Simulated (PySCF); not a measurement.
C₃H₆F₂Si₃

```xyz
14

C     2.8386   -1.1976   -0.5392
C     1.8552   -0.5221   -0.4093
C     0.6863    0.2785   -0.2562
F     0.9893    1.6222   -0.6352
Si   -0.0577    0.4397    1.5660
Si   -2.1323    0.5188    0.4827
F    -3.2070   -0.5774    1.0265
Si   -0.8793   -0.2007   -1.3606
H     3.6919   -1.7974   -0.6486
H     0.3054   -0.7599    2.3293
H     0.5439    1.5950    2.2328
H    -2.9917    1.7014    0.4671
H    -0.8228    0.5337   -2.6252
H    -0.8207   -1.6348   -1.6673
```

Geometry: GFN2-xTB.

These are results of PySCF 2.14.0, PBE0/pcSseg-1, SCF density, gas phase, non-relativistic, not measurements.

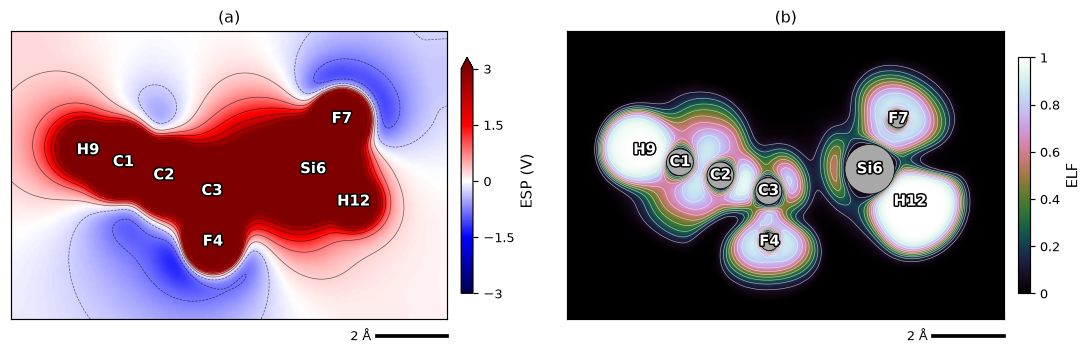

Figure 1. (a) molecular electrostatic potential; (b) ELF on the plane of atoms C2, C3 and F4. Grey discs cover the atomic cores in the ELF map.

Describe what can be read from this map.

Answer. The plane passes through C, F, Si and H nuclei. C–C (1.20 Å): the ELF peaks at about 0.85 between the atoms; a short, multiple covalent bond. C–F (1.43 Å): the ELF peaks at about 0.80 between the atoms; a shared but strongly polarised pair. Si–F (1.63 Å): the ELF peaks at about 0.80 in the valence shell of F, 0.5 Å from its nucleus, and is about 0.50 at the midpoint. C–H (1.05 Å): the ELF climbs to about 1 towards the hydrogen, as it does in any bond to H; an ordinary covalent bond to hydrogen. Si–H (1.46 Å): the ELF climbs to about 1 towards the hydrogen. The ELF also peaks beside F4 and F7, away from the bonds: lone-pair regions. In this plane, outside the dense part of the molecule, the potential is most negative (−1.3 V) near F4.

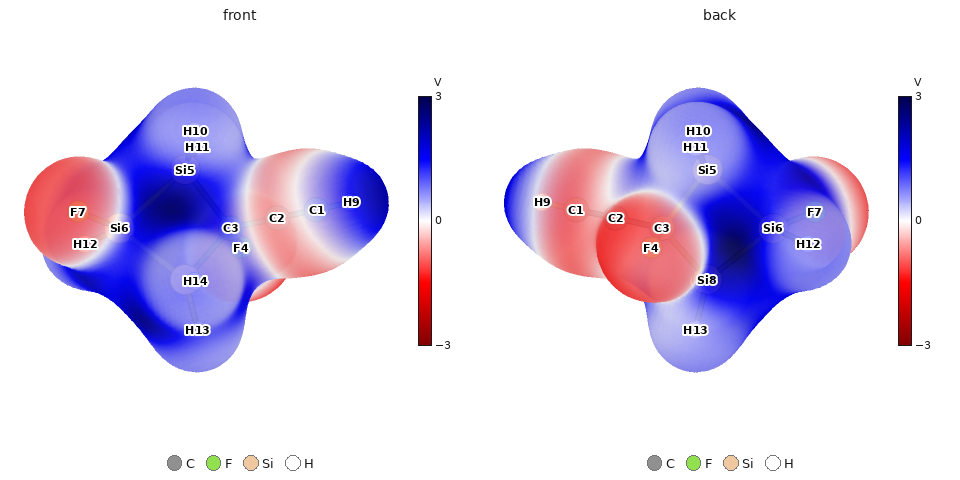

Figure 2. The electrostatic potential painted on the density surface at 0.004 e/bohr³, seen from the front and from behind; the colour scale runs from red (negative) to blue (positive).

Which sites attract a positive test charge, and which a negative one?

Answer. A positive charge is drawn to the negative regions and a negative charge to the positive ones. The most negative region (about −1.2 V) lies over F4, the most positive (about +2.8 V) over Si5, Si6 and Si8.

Cost: the PBE0/pcSseg-1 NMR shielding run behind this (14 atoms in its input) took 59 s (wall time) on one thread of Arm Neoverse N1, with a peak memory of 0.89 GiB. The host was shared with other jobs.
